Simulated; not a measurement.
## BaZnCdP2 (built on the sites of a database entry of BaCd2P2): phonon inputs changed

Which inputs matter for the phonons of BaZnCdP2 (built on the sites of a database entry of BaCd2P2), and which break the run?

Method: DFT PBEsol, scalar-relativistic, plane waves, PAW.

The structure was built from a prototype and need not be the compound's stable phase.

## (1) Starting point

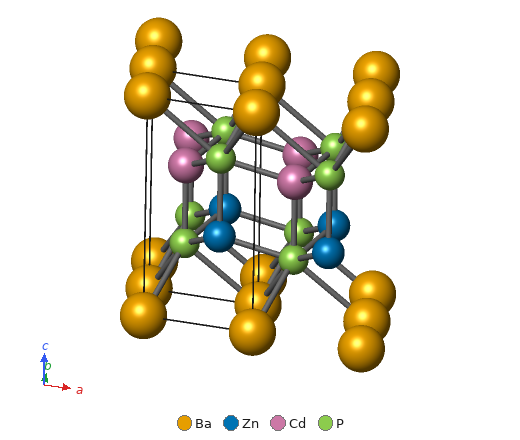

The starting structure, seen slightly off an axis (barium orange, zinc blue, cadmium pink, phosphorus green). 2×2×1 cells are drawn. Bonds to atoms that aren't drawn are left out. Some periodic images of atoms are drawn too.

Coordinates:

```cif
data_structure
_symmetry_space_group_name_H-M 'P 1'
_symmetry_Int_Tables_number 1
_cell_length_a 4.2502
_cell_length_b 4.2502
_cell_length_c 7.4013
_cell_angle_alpha 90.000
_cell_angle_beta 90.000
_cell_angle_gamma 120.000
_cell_volume 115.79
loop_
_atom_site_label
_atom_site_type_symbol
_atom_site_fract_x
_atom_site_fract_y
_atom_site_fract_z
_atom_site_occupancy
Ba1 Ba 0.00000 0.00000 0.00178 1
Zn2 Zn 0.66667 0.33333 0.37141 1
Cd3 Cd 0.33333 0.66667 0.62787 1
P4 P 0.66667 0.33333 0.72501 1
P5 P 0.33333 0.66667 0.27393 1
```

## (2) Modes at Γ

The cell comes from relaxations at this level that are not shown. The zone centre comes first: it holds the modes that light can see, as far as symmetry allows. The response to a homogeneous field gives the Born charges and the dielectric tensor.

Input file input.yaml:

```yaml
crystal:
  lattice:
    - [4.2502132279, 0.0, 0.0]
    - [-2.125106614, 3.6807926269, 0.0]
    - [0.0, 0.0, 7.4013007397]
  atoms:
    - { symbol: Ba, position: [0.0, 0.0, 0.0017844404] }
    - { symbol: Zn, position: [0.6666666667, 0.3333333333, 0.371412393] }
    - { symbol: Cd, position: [0.3333333333, 0.6666666667, 0.627865245] }
    - { symbol: P, position: [0.6666666667, 0.3333333333, 0.7250055923] }
    - { symbol: P, position: [0.3333333333, 0.6666666667, 0.2739323292] }
kpoints:
  mp_grid: { grid: [9, 9, 4] }
hamiltonian:
  xc: pbesol
scf:
  occupations: { method: fixed }
output:
  eigenvalues: true
phonons:
  method: dfpt
  dielectric: true
  rigid_motions: translations
```

Run with:

```
$ dft run input.yaml --threads 8 --pin off --max-ram 14336MiB --backend cpu --events-out ev --progress --plain --runs-dir out
```

Numbers of over 12 decimals in the logs are rounded to 6 here.

The program printed:

```text
Engine: dft, x86_64-unknown-linux-gnu
Pseudopotentials: kind: paw
Pseudopotential: Ba, paw, valence charge 10, recommended cutoff 420 eV (normal), Ba.paw
Pseudopotential: Zn, paw, valence charge 12, recommended cutoff 420 eV (normal), Zn.paw
Pseudopotential: Cd, paw, valence charge 20, recommended cutoff 420 eV (normal), Cd.paw
Pseudopotential: P, paw, valence charge 5, recommended cutoff 420 eV (normal), P.paw
Functional definition: PBEsol
  exchange = pbesol_x
  correlation = pbesol_c
Crystal: 5 atoms, lattice volume = 115.787 Å³
Basis set: ecut = 420 eV, 2275 PW (Γ), exchange–correlation on 60×60×100 points (8 copies of the dense FFT grid, shifted against one another)
Bands: 32, of which v1, the nominal top of the filled ones, is band 26 counted from 1 (25 counted from 0)
Symmetry: 6 space group operations
k-points: 95 of 324 (irreducible under 2 space group operations, time reversal used)
Non-local potential: Ba, projectors of the file, l = 0: 3, l = 1: 2, l = 2: 2, l = 3: 2
Non-local potential: Zn, projectors of the file, l = 0: 2, l = 1: 2, l = 2: 3, l = 3: 1
Non-local potential: Cd, projectors of the file, l = 0: 3, l = 1: 2, l = 2: 2, l = 3: 1
Non-local potential: P, projectors of the file, l = 0: 2, l = 1: 2, l = 2: 2
PAW form: soft (Blöchl's): semilocal exchange-correlation on the pseudo side does not see the compensation charge
PAW frozen core: Ba, regenerated for the run's functional, and the local potential with it (the file was generated under x = pbe(κ = 0.804, μ = 0.219515), c = pbe(β = 0.066725))
PAW frozen core: Zn, regenerated for the run's functional, and the local potential with it (the file was generated under x = pbe(κ = 0.804, μ = 0.219515), c = pbe(β = 0.066725))
PAW frozen core: Cd, regenerated for the run's functional, and the local potential with it (the file was generated under x = pbe(κ = 0.804, μ = 0.219515), c = pbe(β = 0.066725))
PAW frozen core: P, regenerated for the run's functional, and the local potential with it (the file was generated under x = pbe(κ = 0.804, μ = 0.219515), c = pbe(β = 0.066725))
PAW one-centre angular grid: Ba, 194 points (default); XC on 64 Gauss nodes
PAW one-centre angular grid: Zn, 590 points (default); XC on 64 Gauss nodes
PAW one-centre angular grid: Cd, 590 points (default); XC on 64 Gauss nodes
PAW one-centre angular grid: P, 110 points (default); XC on 64 Gauss nodes
Initial density: superposition of atomic densities (neutral atoms: chi_scale 0, normalization atom), corrected by the library's trained network
Initial wavefunctions: pseudopotential atomic-orbital guess
Functional: x = pbesol(κ = 0.804, μ = 0.123457), c = pbesol(β = 0.046)
SCF iter   1: F=—  HF=-18810.764548 eV  |F-HF|=—  |Δ(HF+E_count)|=         —  Δρ=5.21e-3  dr2=4.70e-2  ethr=1.77e-3  ⟨swp⟩=5.1  Hψ=12095  notcnv=0  defer=312
preconditioner: auto → Resta (q_TF=auto, 2.388 Å⁻¹)  ε∞=5.8  [insulator: Δε(μ)=0.540 eV  Ē_g=10.258 eV  n_scr=22 (ndim 8)  ℏωp=22.4 eV  f_vac=0.013  ε∞_Penn≈5.8]
SCF iter   2: F=—  HF=-18810.751447 eV  |F-HF|=—  |Δ(HF+E_count)|=   1.31e-2  Δρ=2.08e-3  dr2=9.48e-3  ethr=9.05e-5  ⟨swp⟩=2.2  Hψ=6465  notcnv=0  defer=379
SCF iter   3: F=—  HF=-18810.749489 eV  |F-HF|=—  |Δ(HF+E_count)|=   1.96e-3  Δρ=1.09e-3  dr2=1.11e-3  ethr=1.82e-5  ⟨swp⟩=3.0  Hψ=4644  notcnv=0  defer=379
SCF iter   4: F=—  HF=-18810.749138 eV  |F-HF|=—  |Δ(HF+E_count)|=   3.51e-4  Δρ=4.21e-4  dr2=2.30e-4  ethr=2.13e-6  ⟨swp⟩=2.0  Hψ=5436  notcnv=0  defer=380
SCF iter   5: F=—  HF=-18810.749146 eV  |F-HF|=—  |Δ(HF+E_count)|=   8.05e-6  Δρ=1.57e-4  dr2=4.66e-5  ethr=4.42e-7  ⟨swp⟩=2.0  Hψ=4085  notcnv=0  defer=380
SCF iter   6: F=—  HF=-18810.749154 eV  |F-HF|=—  |Δ(HF+E_count)|=   8.40e-6  Δρ=5.17e-5  dr2=4.56e-6  ethr=8.97e-8  ⟨swp⟩=2.4  Hψ=5318  notcnv=0  defer=379
SCF iter   7: F=—  HF=-18810.749175 eV  |F-HF|=—  |Δ(HF+E_count)|=   2.04e-5  Δρ=1.49e-5  dr2=6.39e-7  ethr=8.76e-9  ⟨swp⟩=2.0  Hψ=4600  notcnv=0  defer=379
SCF iter   8: F=—  HF=-18810.749175 eV  |F-HF|=—  |Δ(HF+E_count)|=   6.65e-8  Δρ=6.03e-6  dr2=7.38e-8  ethr=1.23e-9  ⟨swp⟩=2.0  Hψ=5168  notcnv=0  defer=379
SCF iter   9: F=—  HF=-18810.749175 eV  |F-HF|=—  |Δ(HF+E_count)|=   5.63e-8  Δρ=1.67e-6  dr2=5.27e-9  ethr=1.42e-10  ⟨swp⟩=2.0  Hψ=4866  notcnv=0  defer=379
SCF iter  10: F=—  HF=-18810.749175 eV  |F-HF|=—  |Δ(HF+E_count)|=   2.56e-9  Δρ=4.91e-7  dr2=2.27e-10  ethr=1.01e-11  ⟨swp⟩=2.1  Hψ=5207  notcnv=0  defer=379
SCF iter  11: F=-18810.749175 eV  HF=-18810.749175 eV  |F-HF|=1.82e-11  |Δ(HF+E_count)|=  1.27e-10  Δρ=1.37e-7  dr2=3.47e-11  ethr=1.00e-12  ⟨swp⟩=17.0  Hψ=25637  notcnv=0
SCF 1 converged in 11 iterations: F = -18810.749175 eV  dr2 = 3.47e-11
  greatest PAW one-centre occupation: 1.000 electrons in one spin orbital (limit 2), on the Cd atom at site 2 (counted from 0), in its partial waves of l = 0
NSCF: frozen V_eff on 4 k-points
DFPT response loops at Γ: preconditioner auto → Resta (q_TF=auto, 2.388 Å⁻¹)  ε∞=10.0 (no band partly filled); β = 1.00, the filter's whole step (`scf.mixing.beta` (0.50) is not read by the response loops at its default; to damp them type it under 1.00, their step now; it binds the ground state too); Broyden in place of MSR1
── the response to a field inside a basis, on 12×12×6 k-points: an SCF that follows is theirs, and a resumed run solves both again ──
Bands: 27, of which v1, the nominal top of the filled ones, is band 26 counted from 1 (25 counted from 0)
k-points: 234 of 864 (irreducible under 2 space group operations, time reversal used)
Initial density: handed on by an earlier stage of this run
Initial wavefunctions: pseudopotential atomic-orbital guess (no wavefunctions were taken with the density)
Eigensolver: Dense (234 Hₖ)
SCF iter   1: F=—  HF=-18810.733070 eV  |F-HF|=—  |Δ(HF+E_count)|=         —  Δρ=1.77e-4  dr2=1.32e-5  ethr=1.00e-1
preconditioner: auto → Resta (q_TF=auto, 2.388 Å⁻¹)  ε∞=7.7  [insulator: Δε(μ)=0.785 eV  Ē_g=8.616 eV  n_scr=22 (ndim 8)  ℏωp=22.4 eV  f_vac=0.011  ε∞_Penn≈7.7]
SCF iter   2: F=—  HF=-18810.733071 eV  |F-HF|=—  |Δ(HF+E_count)|=   1.52e-6  Δρ=1.35e-4  dr2=1.01e-5  ethr=2.54e-8
SCF iter   3: F=—  HF=-18810.733073 eV  |F-HF|=—  |Δ(HF+E_count)|=   1.87e-6  Δρ=6.12e-5  dr2=2.27e-6  ethr=1.93e-8
SCF iter   4: F=-18810.733071 eV  HF=-18810.733070 eV  |F-HF|=4.90e-8  |Δ(HF+E_count)|=   2.40e-6  Δρ=7.46e-6  dr2=6.58e-8  ethr=4.36e-9
SCF 1 converged in 4 iterations: F = -18810.733071 eV  dr2 = 6.58e-8
DFPT response loops at Γ: preconditioner auto → Resta (q_TF=auto, 2.388 Å⁻¹)  ε∞=8.7 (no band partly filled); β = 1.00, the filter's whole step (`scf.mixing.beta` (0.50) is not read by the response loops at its default; to damp them type it under 1.00, their step now; it binds the ground state too); Broyden in place of MSR1
WARN: field response: inside a basis, on 12×12×6 points, no mesh in reach settles it: take ε∞, Z* and everything formed from them with what they may err, as stated (eps_inf_uncertainty, zstar_uncertainty_e), and compare with field_mesh: kpoints on a denser kpoints.mp_grid
WARN: field response: ε∞ stands inside a basis, on 12×12×6 points; the force constants stand on the 9×9×4 k-mesh, whose period is 8.45 times the interband length at k = (0.0000, 0.0000, 0.0000), direct gap 0.598 eV, under 14: take them and everything formed from them as unconverged, and compare with a denser kpoints.mp_grid
SCF converged after 11 iterations
Free energy (F): -18810.749175 eV
Harris-Foulkes:  -18810.749175 eV  (|F-HF|=1.82e-11)
Internal energy: -18810.749175 eV  (E = F + TS)
E sigma→0 (E₀):  -18810.749175 eV
Fermi energy:    9.288817 eV
--- Per-component energies (eV) ---
  E_band       = -455.327442
  E_kinetic    = 946.034363
  E_local      = -6696.151081  (includes V_loc(G=0)·N_el)
  E_nonlocal   = 776.792800
  E_hartree    = 3018.039790
  E_xc         = -601.777430
  E_vxc        = -532.934560  (∫ρ·V_xc dr)
  E_paw        = -12051.816396  (= ΣΔE_a)
  E_vpaw       = -985.147932  (= ΣTr[D̂ρ^β])
  E_aug_tail   = -0.000344  (compensation charges beyond the density's cutoff)
  E_ewald      = -4203.253816
  E_core_change = 1.382940  (= ΣΔE_core)
  E_smearing   = -0.000000  (= −TS)
  E_closure    = -0.000000  (closes the sum)
  Σ components = -18810.749175   (vs F -18810.749175, Δ=0.00e0)
--- Band table (eV; the first three rows and the last of 95) ---
  k-point 0: bands = [... 22 lower, 8.0496, 9.1648, 9.2888, 9.2888, 9.8871, 10.4724, 11.1114, 12.1102, ... 2 higher]
  k-point 1: bands = [... 22 lower, 8.1661, 8.3139, 9.0437, 9.0437, 9.9497, 11.0888, 11.4955, 12.1589, ... 2 higher]
  k-point 2: bands = [... 22 lower, 8.3836, 8.3836, 8.7164, 8.7164, 9.8997, 11.2459, 12.0841, 12.0841, ... 2 higher]
  k-point 94: bands = [... 22 lower, 6.5475, 7.2346, 7.6984, 8.1212, 11.0911, 11.4225, 12.3905, 13.2011, ... 2 higher]
--- Phonons (Γ-DFPT): 10 representative perturbations + reference, on 95 of 324 k-points (Σ response iterations 36) ---
  k mesh reduced under 2 symmetry operations, with k and −k counted as one. Each operation leaves every solved perturbation unchanged. A smaller set is not considered because the run solves the response to a homogeneous field
  ASR residual: 1.077e-4 → 0.000e0 eV/Å²; symmetrization residual: 4.133e-5 eV/Å²
  ASR residual per site (eV/Å²): 3.88e-5 7.80e-5 3.44e-5 1.08e-4 1.93e-5
  Γ frequencies (cm⁻¹): 0.00 0.00 0.00 69.42 69.42 89.23 89.23 113.25 135.63 182.19 203.59 203.59 270.27 270.27 282.88
  ε∞ (high-frequency dielectric tensor):
       12.807917    -0.000000    -0.000000
       -0.000000    12.807917    -0.000000
       -0.000000    -0.000000    12.221326
  ε⁰ (static dielectric tensor: ions relaxed, cell fixed):
       20.103047    -0.000000    -0.000000
       -0.000000    20.103047     0.000000
       -0.000000     0.000000    28.865644
  ε⁰ − ε∞ (ionic part):
        7.295130    -0.000000    -0.000000
       -0.000000     7.295130     0.000000
       -0.000000     0.000000    16.644317
  softest optical mode at Γ: 69.42 cm⁻¹; the repairs (sum rule, projections) moved no ω² at Γ by more than (2.53 cm⁻¹)²
  Born effective charges Z* (e; rows j = field, columns β = displacement):
    site 0:
         2.41281    0.00000   -0.00000
         0.00000    2.41281   -0.00000
        -0.00000   -0.00000    4.19075
    site 1:
         2.09548    0.00000   -0.00000
         0.00000    2.09548   -0.00000
        -0.00000   -0.00000    1.65649
    site 2:
         1.90252    0.00000   -0.00000
        -0.00000    1.90252   -0.00000
        -0.00000   -0.00000    1.38513
    site 3:
        -3.09719   -0.00000    0.00000
        -0.00000   -3.09719    0.00000
         0.00000    0.00000   -3.72762
    site 4:
        -3.31362   -0.00000    0.00000
        -0.00000   -3.31362    0.00000
         0.00000    0.00000   -3.50475
  Z* charge neutrality: 1.512e-2 e pre-enforcement
  solved inside a basis spanned on kpoints, on 12×12×6 k-points, which do not settle them: ε∞ is read to err by 9.9e-2, Z* by 5.6e-2 e (field_mesh: kpoints solves on kpoints); Z* is corrected for what the basis lacks
  optical modes at Γ without the LO–TO term, one row a degenerate level:
      ω (cm⁻¹)  modes    IR ((D/Å)²/amu)
         69.42      2             0.0109
         89.23      2             0.2566
        113.25      1             2.4274
        135.63      1             4.2265
        182.19      1            15.3234
        203.59      2            24.1625
        270.27      2            12.7578
        282.88      1             1.8342
  optical modes at Γ + LO–TO along q̂ = [1.0000, 0.0000, 0.0000]:
      ω (cm⁻¹)  modes    IR ((D/Å)²/amu)
         69.42      1             0.0054
         69.46      1             0.0020
         89.23      1             0.1283
         89.85      1             0.0465
        113.25      1             2.4274
        135.63      1             4.2265
        182.19      1            15.3234
        203.59      1            12.0812
[...]
optical modes at Γ + LO–TO along q̂ = [0.0000, 1.0000, 0.0000]:
      ω (cm⁻¹)  modes    IR ((D/Å)²/amu)
[...]
230.96      1             4.7423
        270.27      1             6.3789
        282.88      1             1.8342
        296.28      1            13.8030
  optical modes at Γ + LO–TO along q̂ = [0.0000, 0.0000, 1.0000]:
      ω (cm⁻¹)  modes    IR ((D/Å)²/amu)
         69.42      2             0.0109
         89.23      2             0.2566
        117.61      1             0.1671
        144.77      1             0.5624
        203.59      2            24.1625
        242.88      1            14.2564
        270.27      2            12.7578
        294.18      1             8.8256
```

The job ended after 2.4 min (8 threads of Intel Xeon Platinum 8259CL at 2.50GHz (Skylake/Cascade Lake), shared host; peak memory 2.5 GiB).

The column dr2 measures how far the density is from self-consistency, as an energy; F and HF (Harris–Foulkes) agree once it is small.

This step gave:

```
gap on the k-mesh                                       : 0.5983 eV
volume per atom                                         : 23.16 Å³
sum-rule residual before enforcement                    : 1.08e-4 eV/Å²
miss of the charge sum rule                             : 0.01512 e
estimated error of the dielectric tensor                : 0.09917
estimated error of the Born charges                     : 0.05569 e
point group                                             : 3m
highest optical mode at the zone centre (no LO-TO term) : 282.9 cm⁻¹
lowest optical zone-centre mode                         : 69.42 cm⁻¹
mean high-frequency dielectric constant                 : 12.61
largest Born charge (third of the trace)                : -3.377 e
mean static dielectric constant                         : 23.02
top of the zone-centre spectrum with the field          : 296.3 cm⁻¹
```

Without the LO-TO term. Patterns of degenerate modes are one choice out of their space. Modes at Γ, with each element's share of the kinetic energy:

| mode | frequency (cm⁻¹) | symmetry | Ba % | Zn % | Cd % | P % |
| --- | --- | --- | --- | --- | --- | --- |
| 1 | 0.0 | acoustic | 36 | 17 | 30 | 16 |
| 2 | 0.0 | acoustic | 36 | 17 | 30 | 16 |
| 3 | 0.0 | acoustic | 36 | 17 | 30 | 16 |
| 4 | 69.4 | E | 10 | 20 | 52 | 18 |
| 5 | 69.4 | E | 10 | 20 | 52 | 18 |
| 6 | 89.2 | E | 51 | 42 | 3 | 4 |
| 7 | 89.2 | E | 51 | 42 | 3 | 4 |
| 8 | 113.2 | A1 | 17 | 28 | 52 | 4 |
| 9 | 135.6 | A1 | 46 | 42 | 0 | 12 |
| 10 | 182.2 | A1 | 1 | 13 | 15 | 71 |
| 11 | 203.6 | E | 3 | 20 | 0 | 78 |
| 12 | 203.6 | E | 3 | 20 | 0 | 78 |
| 13 | 270.3 | E | 0 | 0 | 16 | 84 |
| 14 | 270.3 | E | 0 | 0 | 16 | 84 |
| 15 | 282.9 | A1 | 0 | 0 | 3 | 96 |

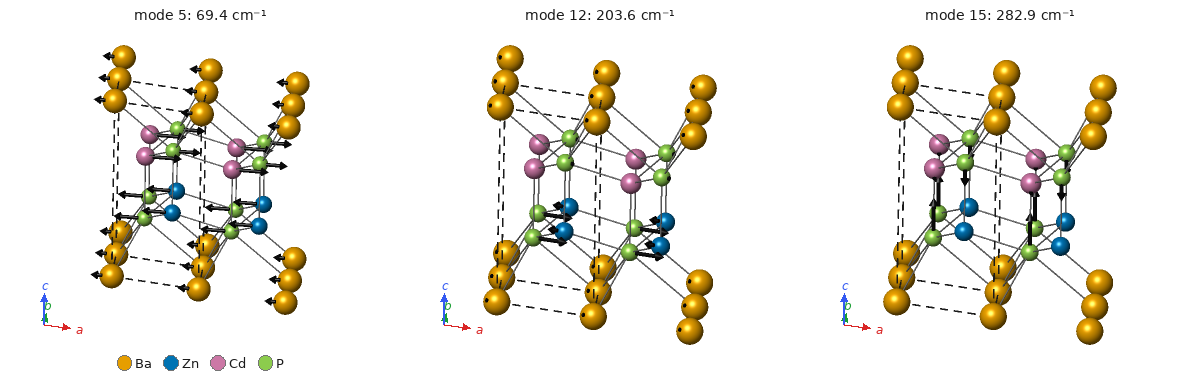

Displacement patterns of modes 5, 12 and 15 at Γ; arrows are exaggerated. Bonds to atoms that aren't drawn are left out. 2×2×1 cells are drawn. Some periodic images of atoms are drawn too.

Before it was imposed, the acoustic sum rule was missed by 1.1e-4 eV/Å² and the charge sum rule by 0.015 e. Small misses are needed for a sound result but don't prove that mesh and cutoff are converged. The lowest optical mode is real, 69.4 cm⁻¹.

The log warns of the k mesh: “the force constants stand on the 9×9×4 k-mesh, whose period is 8.45 times the interband length at k = (0.0000, 0.0000, 0.0000), direct gap 0.598 eV, under 14: take them and everything formed from them as unconverged”.

(Continued in part 2 of 2.)

[Logs are printed without paths, hosts, clocks, repeated set-up lines and the standing remarks that a program may print on its own settings, such as how far it seeks lower states.]

[Hosts, paths, dates, database ids (printed as entryN), source tags and the programs' standing remarks are cut or masked in the printed files.]
